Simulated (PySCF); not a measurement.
**CH₆GeO₂Si: core binding energies at several levels of theory**

Aim: compute the core binding energies of CH₆GeO₂Si (`O=[CH][GeH2][O][SiH3]`) at several levels, and see how far they spread and what each costs.

Computed with PySCF 2.14.0, with density-fitted response routines of our own, on a single molecule in the gas phase. Atoms count from 0, in the outputs and in this text.

### 1 The molecule as given

11 atoms, charge 0, multiplicity 1; geometry from: GFN2-xTB. The atoms were then displaced at random by about 0.01 Å, so the start is not that level's minimum.

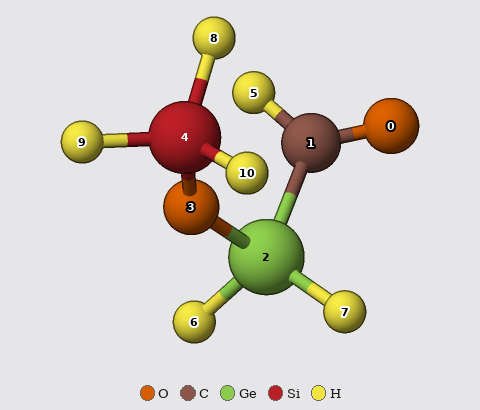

The starting geometry (oxygen orange, carbon brown, germanium green, silicon red, hydrogen yellow), atoms numbered.

### 2 Optimising the geometry at PBE0-D3(BJ)/def2-SVP

What the job is given:

```
{"job": {"xc": "PBE0", "basis": "def2-SVP", "d3": "d3bj", "grid": 1, "shake": 0.01, "kind": "geom"}, "charge": 0, "multiplicity": 1}
O     -2.882120     0.580010     0.826070
C     -1.982040    -0.145150     0.940380
Ge    -0.860030    -0.809740    -0.589950
O      0.827790    -0.433620    -0.112700
Si     1.889930     0.703200     0.253330
H     -1.655390    -0.474400     1.948120
H     -0.753430    -2.311690    -0.728630
H     -1.092000    -0.112730    -1.904620
H      1.400690     1.486220     1.428970
H      3.070290    -0.087630     0.594490
H      2.074410     1.579700    -0.886210
```

The run is started by

```
$ OMP_NUM_THREADS=1 python probes_run.py task.json out
```

This one command runs all jobs of the session in turn.

The program printed:

```text
step   0  E = -2557.57422710  max force = 0.058884
step   1  E = -2557.58454402  max force = 0.011973
step   2  E = -2557.58500130  max force = 0.003913
step   3  E = -2557.58510369  max force = 0.004494
step   4  E = -2557.58527239  max force = 0.003269
step   5  E = -2557.58542126  max force = 0.002302
step   6  E = -2557.58560497  max force = 0.001925
step   7  E = -2557.58572647  max force = 0.001541
step   8  E = -2557.58581959  max force = 0.001274
step   9  E = -2557.58586302  max force = 0.001194
step  10  E = -2557.58592424  max force = 0.001181
step  11  E = -2557.58601783  max force = 0.001861
step  12  E = -2557.58607600  max force = 0.003419
step  13  E = -2557.58620182  max force = 0.003252
step  14  E = -2557.58642062  max force = 0.000999
step  15  E = -2557.58643852  max force = 0.000547
step  16  E = -2557.58643946  max force = 0.000143
optimisation converged
```

It took 2.9 min on 1 thread of Arm Neoverse N1, shared host; peak memory 0.52 GiB.

Along the way:

| step | energy from step 0 (eV) | largest force component (eV/Å) |
| --- | --- | --- |
| 0 | 0.0000 | 3.0279 |
| 1 | -0.2807 | 0.6157 |
| 2 | -0.2932 | 0.2012 |
| 3 | -0.2960 | 0.2311 |
| 4 | -0.3006 | 0.1681 |
| 5 | -0.3046 | 0.1184 |
| 6 | -0.3096 | 0.0990 |
| 7 | -0.3129 | 0.0792 |
| 8 | -0.3154 | 0.0655 |
| 9 | -0.3166 | 0.0614 |
| 10 | -0.3183 | 0.0607 |
| 11 | -0.3208 | 0.0957 |
| 12 | -0.3224 | 0.1758 |
| 13 | -0.3258 | 0.1672 |
| 14 | -0.3318 | 0.0514 |
| 15 | -0.3323 | 0.0281 |
| 16 | -0.3323 | 0.0074 |

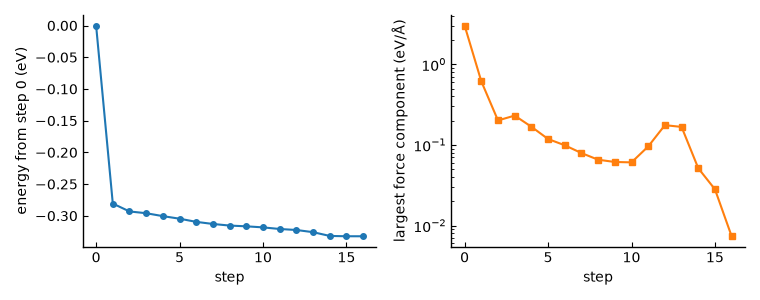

Energy and force, step by step.

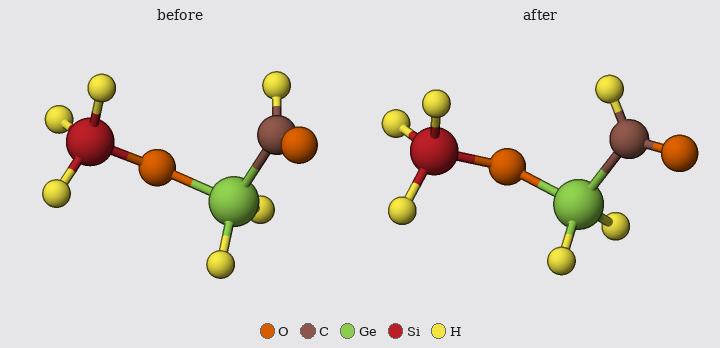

The geometry before (left) and after (right).

Close pairs (by a distance rule), those that changed most:

| bond | before (Å) | after (Å) | change (Å) |
| --- | --- | --- | --- |
| O3–Si4 | 1.598 | 1.657 | +0.058 |
| Si4–H10 | 1.449 | 1.497 | +0.047 |
| O0–C1 | 1.161 | 1.201 | +0.040 |
| Ge2–H7 | 1.506 | 1.540 | +0.034 |
| Si4–H9 | 1.461 | 1.490 | +0.029 |
| Ge2–H6 | 1.512 | 1.535 | +0.023 |
| Ge2–O3 | 1.794 | 1.777 | -0.017 |
| C1–H5 | 1.109 | 1.126 | +0.016 |

The end geometry stands in the next job.

| at the end point | value |
| --- | --- |
| point group (found at 0.08 Å tolerance) | C1 |
| rotational constants (GHz, main isotopes) | 5.886, 1.215, 1.056 |
| dipole moment (D) | 1.08 |

### 3 Core-electron binding energies: SCAN, X2C

What the job is given:

```
{"job": {"kind": "xps"}, "charge": 0, "multiplicity": 1}
O     -3.238938    -0.262540     0.872707
C     -2.046091    -0.237576     1.012258
Ge    -0.838706    -0.716199    -0.507734
O      0.838595    -0.547987     0.055349
Si     1.986342     0.638284     0.197247
H     -1.578815     0.049154     1.995305
H     -1.030944    -2.188234    -0.897033
H     -1.088265     0.233895    -1.694378
H      1.576395     1.654369     1.217835
H      3.266088     0.005624     0.624913
H      2.189591     1.343584    -1.107135
```

With the program's defaults for keys left out, this is: delta-SCF UKS SCAN, pcX-2 on the ionised atom, pcseg-1 elsewhere, spin-free X2C.

The program printed:

```text
ground state, core basis on atom 0 (O), 148 functions
  cycle   1  E = -2576.00129505  |g| = 1.05e+00
  cycle   2  E = -2574.73733387  |g| = 2.65e+00
  cycle   3  E = -2576.19925601  |g| = 2.13e-01
  cycle   4  E = -2576.19952597  |g| = 2.19e-01
  cycle   5  E = -2576.20864537  |g| = 4.30e-02
  cycle   6  E = -2576.20904120  |g| = 1.24e-02
  cycle   7  E = -2576.20908360  |g| = 3.05e-03
  cycle   8  E = -2576.20908575  |g| = 7.33e-04
  cycle   9  E = -2576.20908495  |g| = 5.26e-05
  E(ground) = -2576.37855325 Eh
hole in O 1s of atom 0
  cycle   1  E = -2555.57645996  |g| = 2.22e+00
  cycle   2  E = -2553.75688922  |g| = 2.50e+00
  cycle   3  E = -2555.86041292  |g| = 9.51e-01
  cycle   4  E = -2556.12093829  |g| = 7.85e-01
  cycle   5  E = -2556.37314134  |g| = 2.89e-01
  cycle   6  E = -2556.39910964  |g| = 1.36e-01
  cycle   7  E = -2556.40418572  |g| = 7.99e-02
  cycle   8  E = -2556.41026680  |g| = 3.22e-02
  cycle   9  E = -2556.41108141  |g| = 1.25e-02
  cycle  10  E = -2556.41120870  |g| = 4.83e-03
  cycle  11  E = -2556.41122985  |g| = 9.13e-04
  cycle  12  E = -2556.41123080  |g| = 9.73e-04
  cycle  13  E = -2556.41123168  |g| = 2.90e-04
  E(ion) = -2556.58167091 Eh   <S^2> = 0.7884   hole on atom = 1.000   binding energy = 538.701 eV
ground state, core basis on atom 1 (C), 148 functions
  cycle   1  E = -2576.18515539  |g| = 8.00e-02
  cycle   2  E = -2576.18136674  |g| = 1.50e-01
  cycle   3  E = -2576.18558238  |g| = 3.28e-02
  cycle   4  E = -2576.18578419  |g| = 7.97e-03
  cycle   5  E = -2576.18580075  |g| = 9.43e-04
  cycle   6  E = -2576.18580018  |g| = 5.03e-04
  cycle   7  E = -2576.18580309  |g| = 1.38e-04
  E(ground) = -2576.35708330 Eh
hole in C 1s of atom 1
  cycle   1  E = -2564.83381934  |g| = 1.49e+00
  cycle   2  E = -2562.19647242  |g| = 2.38e+00
  cycle   3  E = -2564.90843272  |g| = 9.35e-01
  cycle   4  E = -2565.18512407  |g| = 7.27e-01
  cycle   5  E = -2565.17349590  |g| = 4.53e-01
  cycle   6  E = -2565.35397094  |g| = 2.59e-01
  cycle   7  E = -2565.38705266  |g| = 1.31e-01
  cycle   8  E = -2565.39549787  |g| = 7.15e-02
  cycle   9  E = -2565.17005378  |g| = 4.52e-01
  cycle  10  E = -2565.17816603  |g| = 4.41e-01
  cycle  11  E = -2565.18145740  |g| = 4.39e-01
  cycle  12  E = -2565.28032873  |g| = 3.56e-01
  cycle  13  E = -2565.40020528  |g| = 1.70e-02
  cycle  14  E = -2565.40021564  |g| = 2.20e-02
  cycle  15  E = -2565.39946497  |g| = 3.80e-02
  cycle  16  E = -2565.39825296  |g| = 5.49e-02
  cycle  17  E = -2565.40098329  |g| = 5.99e-03
  cycle  18  E = -2565.40093661  |g| = 1.04e-02
  cycle  19  E = -2565.40102687  |g| = 4.95e-03
  cycle  20  E = -2565.40105035  |g| = 1.76e-03
  cycle  21  E = -2565.40105382  |g| = 1.21e-03
  cycle  22  E = -2565.40105447  |g| = 8.89e-04
  cycle  23  E = -2565.40105402  |g| = 1.65e-03
  cycle  24  E = -2565.40105303  |g| = 2.04e-03
  cycle  25  E = -2565.40105928  |g| = 1.21e-03
  cycle  26  E = -2565.40106051  |g| = 1.66e-04
  E(ion) = -2565.57100402 Eh   <S^2> = 0.9612   hole on atom = 1.000   binding energy = 293.504 eV
ground state, core basis on atom 3 (O), 148 functions
  cycle   1  E = -2576.21361807  |g| = 1.10e-01
  cycle   2  E = -2576.21056786  |g| = 1.44e-01
  cycle   3  E = -2576.21378227  |g| = 5.72e-02
  cycle   4  E = -2576.21432615  |g| = 1.65e-02
  cycle   5  E = -2576.21437982  |g| = 2.90e-03
  cycle   6  E = -2576.21438122  |g| = 3.86e-04
  E(ground) = -2576.38358310 Eh
hole in O 1s of atom 3
  cycle   1  E = -2555.60988888  |g| = 2.24e+00
  cycle   2  E = -2554.35579874  |g| = 2.52e+00
  cycle   3  E = -2555.99286361  |g| = 1.00e+00
  cycle   4  E = -2556.19960681  |g| = 7.89e-01
  cycle   5  E = -2556.43373110  |g| = 2.19e-01
  cycle   6  E = -2556.45311300  |g| = 7.44e-02
  cycle   7  E = -2556.45640736  |g| = 1.05e-02
  cycle   8  E = -2556.45646550  |g| = 2.12e-03
  cycle   9  E = -2556.45646884  |g| = 5.89e-04
  cycle  10  E = -2556.45646710  |g| = 1.60e-04
  E(ion) = -2556.62709877 Eh   <S^2> = 0.7632   hole on atom = 1.000   binding energy = 537.601 eV
ground state, core basis on atom 4 (Si), 159 functions
  cycle   1  E = -2576.27754690  |g| = 3.08e-01
  cycle   2  E = -2576.27100276  |g| = 2.18e-01
  cycle   3  E = -2576.27096970  |g| = 2.12e-01
  cycle   4  E = -2576.27968556  |g| = 2.02e-02
  cycle   5  E = -2576.27974749  |g| = 9.16e-03
  cycle   6  E = -2576.27976314  |g| = 1.93e-03
  cycle   7  E = -2576.27976839  |g| = 4.12e-04
  E(ground) = -2576.41006793 Eh
hole in Si 1s of atom 4
  cycle   1  E = -2507.33108106  |g| = 4.35e+00
  cycle   2  E = -2505.89901866  |g| = 2.48e+00
  cycle   3  E = -2502.82888165  |g| = 2.70e+00
  cycle   4  E = -2508.08116055  |g| = 7.99e-01
  cycle   5  E = -2508.15842920  |g| = 7.32e-01
  cycle   6  E = -2508.36273069  |g| = 1.88e-01
  cycle   7  E = -2508.37786289  |g| = 5.90e-02
  cycle   8  E = -2508.37852409  |g| = 5.57e-02
  cycle   9  E = -2508.37982214  |g| = 8.07e-03
  cycle  10  E = -2508.37985919  |g| = 2.47e-03
  cycle  11  E = -2508.37986305  |g| = 4.80e-04
  E(ion) = -2508.51873767 Eh   <S^2> = 0.7522   hole on atom = 1.000   binding energy = 1847.417 eV
hole in Si 2p of atom 4
  cycle   1  E = -2571.99199139  |g| = 1.23e+00
  cycle   2  E = -2570.34693225  |g| = 1.63e+00
  cycle   3  E = -2569.58742259  |g| = 1.69e+00
  cycle   4  E = -2572.16494098  |g| = 5.68e-01
  cycle   5  E = -2572.26965457  |g| = 2.85e-01
  cycle   6  E = -2572.30015981  |g| = 1.31e-01
  cycle   7  E = -2572.30691655  |g| = 4.80e-02
  cycle   8  E = -2572.30799379  |g| = 4.18e-02
  cycle   9  E = -2572.30873594  |g| = 5.85e-03
  cycle  10  E = -2572.30875226  |g| = 1.40e-03
  cycle  11  E = -2572.30875630  |g| = 2.33e-04
  E(ion) = -2572.45092730 Eh   <S^2> = 0.7514   hole on atom = 1.003   binding energy = 107.734 eV
  2p3/2 = 107.487 eV   2p1/2 = 108.112 eV
```

Wall time 50 s (1 thread of Arm Neoverse N1, shared host); peak memory 0.52 GiB.

The holes in one table. −ε is the ground-state orbital energy:

| hole | stands for | environment | ΔSCF (eV; 2p as the shell's mean) | −ε (eV) | ⟨S²⟩ |
| --- | --- | --- | --- | --- | --- |
| O1s on O0 | O0 | carbonyl oxygen | 538.70 | 517.4 | 0.788 |
| C1s on C1 | C1 | carbonyl carbon | 293.50 (doubtful) | 276.5 | 0.961 |
| O1s on O3 | O3 | oxygen bonded to Ge, Si | 537.60 | 516.7 | 0.763 |
| Si1s on Si4 | Si4 | silicon bonded to O, 3 H | 1847.42 | 1794.0 | 0.752 |
| Si2p on Si4 | Si4 | silicon bonded to O, 3 H | 107.70 | 96.7 | 0.751 |

Doubtful: the ion did not converge, its hole moved, or its ⟨S²⟩ is well above 0.75.

With the spin-orbit splitting: Si4 2p3/2 107.49, 2p1/2 108.11 eV. The table gives each 2p level as the mean over the whole 2p shell (two parts 2p3/2, one part 2p1/2), which differs a little from the single hole in the log.

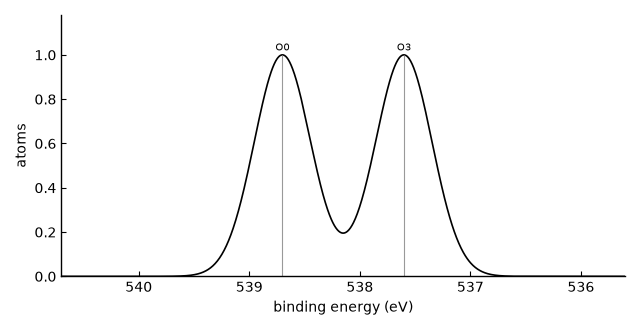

The O1s photoelectron lines, weighted by the number of atoms. Lines are broadened to a width of 0.60 eV (Gaussian).

### 4 Core holes by ΔSCF: B3LYP, X2C

The job, as its differences from that of step 3:

```diff
@@ -1,2 +1,2 @@
-{"job": {"kind": "xps"}, "charge": 0, "multiplicity": 1}
+{"job": {"kind": "xps", "xc": "B3LYP"}, "charge": 0, "multiplicity": 1}
 O     -3.238938    -0.262540     0.872707
```

With the program's defaults for keys left out, this is: delta-SCF UKS B3LYP, pcX-2 on the ionised atom, pcseg-1 elsewhere, spin-free X2C.

The program printed:

```text
ground state, core basis on atom 0 (O), 148 functions
  cycle   1  E = -2576.17740984  |g| = 1.09e+00
  cycle   2  E = -2575.19520215  |g| = 2.45e+00
  cycle   3  E = -2576.39840602  |g| = 1.40e-01
  cycle   4  E = -2576.39799900  |g| = 1.61e-01
  cycle   5  E = -2576.40269486  |g| = 2.48e-02
  cycle   6  E = -2576.40283614  |g| = 7.43e-03
  cycle   7  E = -2576.40284860  |g| = 1.52e-03
  cycle   8  E = -2576.40285168  |g| = 2.63e-04
  E(ground) = -2576.40614319 Eh
hole in O 1s of atom 0
  cycle   1  E = -2555.78270596  |g| = 2.23e+00
  cycle   2  E = -2554.11218504  |g| = 2.45e+00
  cycle   3  E = -2556.18630613  |g| = 8.39e-01
  cycle   4  E = -2556.53374214  |g| = 4.52e-01
  cycle   5  E = -2556.60103868  |g| = 1.61e-01
  cycle   6  E = -2556.60878657  |g| = 7.18e-02
  cycle   7  E = -2556.61095807  |g| = 7.89e-03
  cycle   8  E = -2556.61100507  |g| = 2.17e-03
  cycle   9  E = -2556.61100811  |g| = 6.26e-04
  cycle  10  E = -2556.61100949  |g| = 1.93e-04
  E(ion) = -2556.61425178 Eh   <S^2> = 0.7601   hole on atom = 1.000   binding energy = 538.565 eV
ground state, core basis on atom 1 (C), 148 functions
  cycle   1  E = -2576.37935881  |g| = 6.65e-02
  cycle   2  E = -2576.37717195  |g| = 1.20e-01
  cycle   3  E = -2576.37983722  |g| = 1.65e-02
  cycle   4  E = -2576.37988600  |g| = 4.06e-03
  cycle   5  E = -2576.37989202  |g| = 7.89e-04
  cycle   6  E = -2576.37988970  |g| = 1.97e-04
  E(ground) = -2576.38306316 Eh
hole in C 1s of atom 1
  cycle   1  E = -2565.03172129  |g| = 1.50e+00
  cycle   2  E = -2562.62956436  |g| = 2.30e+00
  cycle   3  E = -2565.24719779  |g| = 7.84e-01
  cycle   4  E = -2565.44228653  |g| = 6.10e-01
  cycle   5  E = -2565.57982625  |g| = 1.42e-01
  cycle   6  E = -2565.58547009  |g| = 7.81e-02
  cycle   7  E = -2565.58784782  |g| = 1.70e-02
  cycle   8  E = -2565.58802965  |g| = 4.50e-03
  cycle   9  E = -2565.58808918  |g| = 3.01e-03
  cycle  10  E = -2565.58813476  |g| = 1.41e-03
  cycle  11  E = -2565.58814697  |g| = 4.87e-04
  E(ion) = -2565.59128442 Eh   <S^2> = 0.7866   hole on atom = 1.000   binding energy = 293.659 eV
ground state, core basis on atom 3 (O), 148 functions
  cycle   1  E = -2576.40704853  |g| = 7.45e-02
  cycle   2  E = -2576.40625305  |g| = 7.91e-02
  cycle   3  E = -2576.40714918  |g| = 3.70e-02
  cycle   4  E = -2576.40737997  |g| = 5.89e-03
  cycle   5  E = -2576.40738790  |g| = 2.46e-03
  cycle   6  E = -2576.40738889  |g| = 2.93e-04
  E(ground) = -2576.41115665 Eh
hole in O 1s of atom 3
  cycle   1  E = -2555.81985185  |g| = 2.25e+00
  cycle   2  E = -2555.18999268  |g| = 2.31e+00
  cycle   3  E = -2556.51898236  |g| = 5.93e-01
  cycle   4  E = -2556.47089465  |g| = 6.83e-01
  cycle   5  E = -2556.65690166  |g| = 8.95e-02
  cycle   6  E = -2556.65981462  |g| = 3.39e-02
  cycle   7  E = -2556.66044223  |g| = 4.95e-03
  cycle   8  E = -2556.66045168  |g| = 6.44e-04
  cycle   9  E = -2556.66045436  |g| = 1.92e-04
  E(ion) = -2556.66454780 Eh   <S^2> = 0.7574   hole on atom = 1.000   binding energy = 537.333 eV
ground state, core basis on atom 4 (Si), 159 functions
  cycle   1  E = -2576.44644324  |g| = 1.79e-01
  cycle   2  E = -2576.44475314  |g| = 1.26e-01
  cycle   3  E = -2576.44569819  |g| = 9.71e-02
  cycle   4  E = -2576.44745550  |g| = 1.21e-02
  cycle   5  E = -2576.44747730  |g| = 2.86e-03
  cycle   6  E = -2576.44747936  |g| = 7.46e-04
  cycle   7  E = -2576.44748080  |g| = 1.03e-04
  E(ground) = -2576.45108198 Eh
hole in Si 1s of atom 4
  cycle   1  E = -2507.53664813  |g| = 4.39e+00
  cycle   2  E = -2506.27204446  |g| = 2.41e+00
  cycle   3  E = -2503.88800839  |g| = 2.41e+00
  cycle   4  E = -2508.42389601  |g| = 6.23e-01
  cycle   5  E = -2508.48104819  |g| = 5.53e-01
  cycle   6  E = -2508.59502388  |g| = 1.38e-01
  cycle   7  E = -2508.60341664  |g| = 2.75e-02
  cycle   8  E = -2508.60364213  |g| = 2.61e-02
  cycle   9  E = -2508.60390812  |g| = 5.03e-03
  cycle  10  E = -2508.60391975  |g| = 1.16e-03
  cycle  11  E = -2508.60392092  |g| = 1.89e-04
  E(ion) = -2508.60756885 Eh   <S^2> = 0.7517   hole on atom = 1.000   binding energy = 1846.116 eV
hole in Si 2p of atom 4
  cycle   1  E = -2572.16789008  |g| = 1.22e+00
  cycle   2  E = -2570.68775843  |g| = 1.57e+00
  cycle   3  E = -2572.07010972  |g| = 9.26e-01
  cycle   4  E = -2572.44569582  |g| = 2.29e-01
  cycle   5  E = -2572.47190924  |g| = 1.96e-01
  cycle   6  E = -2572.48730978  |g| = 3.45e-02
  cycle   7  E = -2572.48785168  |g| = 1.34e-02
  cycle   8  E = -2572.48791566  |g| = 6.55e-03
  cycle   9  E = -2572.48793157  |g| = 1.16e-03
  cycle  10  E = -2572.48793130  |g| = 2.65e-04
  E(ion) = -2572.49159374 Eh   <S^2> = 0.7518   hole on atom = 1.002   binding energy = 107.743 eV
  2p3/2 = 107.504 eV   2p1/2 = 108.124 eV
```

Wall time 72 s (1 thread of Arm Neoverse N1, shared host); peak memory 0.6 GiB.

The holes in one table. −ε is the ground-state orbital energy:

| hole | stands for | environment | ΔSCF (eV; 2p as the shell's mean) | −ε (eV) | ⟨S²⟩ |
| --- | --- | --- | --- | --- | --- |
| O1s on O0 | O0 | carbonyl oxygen | 538.56 | 521.7 | 0.760 |
| C1s on C1 | C1 | carbonyl carbon | 293.66 | 279.9 | 0.787 |
| O1s on O3 | O3 | oxygen bonded to Ge, Si | 537.33 | 520.8 | 0.757 |
| Si1s on Si4 | Si4 | silicon bonded to O, 3 H | 1846.12 | 1803.5 | 0.752 |
| Si2p on Si4 | Si4 | silicon bonded to O, 3 H | 107.71 | 99.3 | 0.752 |

With the spin-orbit splitting: Si4 2p3/2 107.50, 2p1/2 108.12 eV. The table gives each 2p level as the mean over the whole 2p shell (two parts 2p3/2, one part 2p1/2), which differs a little from the single hole in the log.

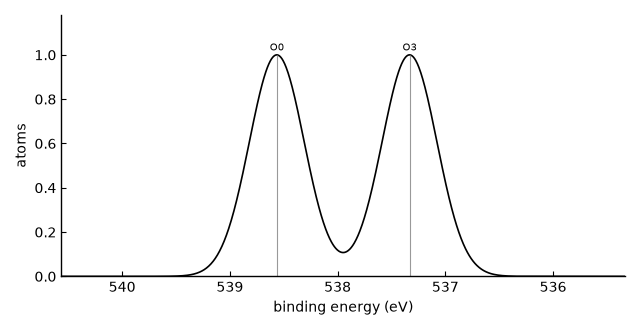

The O1s photoelectron lines, weighted by the number of atoms. Lines are broadened to a width of 0.60 eV (Gaussian).

[end of part 1 of 4]
